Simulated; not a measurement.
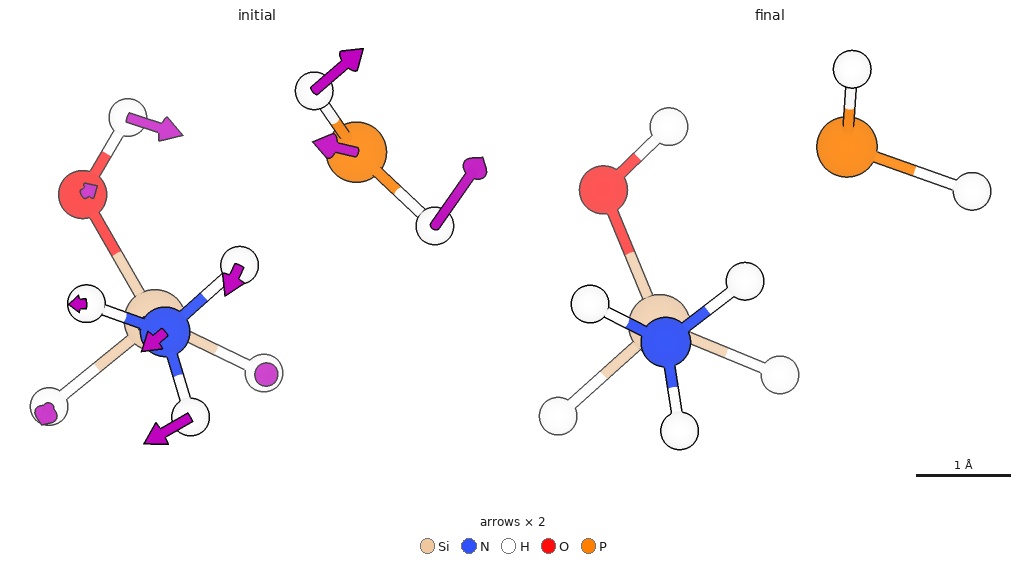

The structure of SiPNH8O before (left) and after (right) a constrained relaxation, at one scale. The purple arrows give the displacements, 2 times their true length.

The picture is a ball-and-stick view, seen from a free direction.

The reaction that was planned forms Si1–P7, N2–H6 and breaks Si1–N2, H6–P7 (atoms numbered from 1 in input order).

The calculation used RKS PBE0-D4/def2-SVP.

Input file:
```yaml
crystal:
  periodic: [false, false, false]
  atoms:
    - {symbol: Si, position_ang: [-0.815100, 0.387100, 0.849300]}
    - {symbol: N, position_ang: [-0.146800, -1.231700, 0.121500]}
    - {symbol: H, position_ang: [-1.491700, -0.224700, 2.003300]}
    - {symbol: H, position_ang: [-1.798100, 0.990300, -0.020500]}
    - {symbol: O, position_ang: [0.355900, 1.127300, 1.663600]}
    - {symbol: H, position_ang: [0.379900, -0.759800, -0.688600]}
    - {symbol: P, position_ang: [0.768900, 1.061800, -1.551100]}
    - {symbol: H, position_ang: [-0.861800, -1.867000, -0.218200]}
    - {symbol: H, position_ang: [0.478900, -1.735600, 0.744600]}
    - {symbol: H, position_ang: [0.990300, 1.661800, 1.185100]}
    - {symbol: H, position_ang: [0.228400, 0.303500, -2.564700]}
    - {symbol: H, position_ang: [1.911300, 0.287000, -1.524400]}
basis:
  gaussian: {orbitals: def2-SVP}
hamiltonian: {xc: pbe0, dispersion: d4}
relax: {f_tol: 0.04, max_steps: 150, escape_saddle: false, constraints: [{distance: [0, 6]}, {distance: [1, 5]}, {distance: [0, 1]}, {distance: [5, 6]}]}
```

Command:
```bash
dft run in.yaml --threads 4 --pin off --events-out ev --progress --plain --max-ram 9574MiB
```

Question: Summarise the run.

Answer: After 16 accepted moves (19 points after the start) the energy has fallen by 22.3 kJ/mol. Largest force component left free by the constraints: 1.1 eV/Å at the start, 0.027 eV/Å at the end. The line search rejected the trial steps at points 6, 9, 18 of the run, counted from 0. The forces were under the threshold at step 10 (counted from 0), but the run went on from there. The largest move after the best rigid fit is that of H11, 0.71 Å. By element the largest moves are H 0.71 Å, P 0.29 Å, N 0.17 Å, Si 0.11 Å, O 0.10 Å. Near-neighbour distances that change, for instance: P7–H11 1.376 → 1.425 Å, P7–H12 1.381 → 1.428 Å, Si1–H4 1.445 → 1.480 Å, Si1–O5 1.607 → 1.639 Å. Bond angles that change, for instance: Si1–O5–H10 119.1° → 108.6°, H3–Si1–O5 97.4° → 104.6°, N2–Si1–H4 111.4° → 105.2°. The run took 26 s on 4 threads of Arm Neoverse V2, on a shared host.
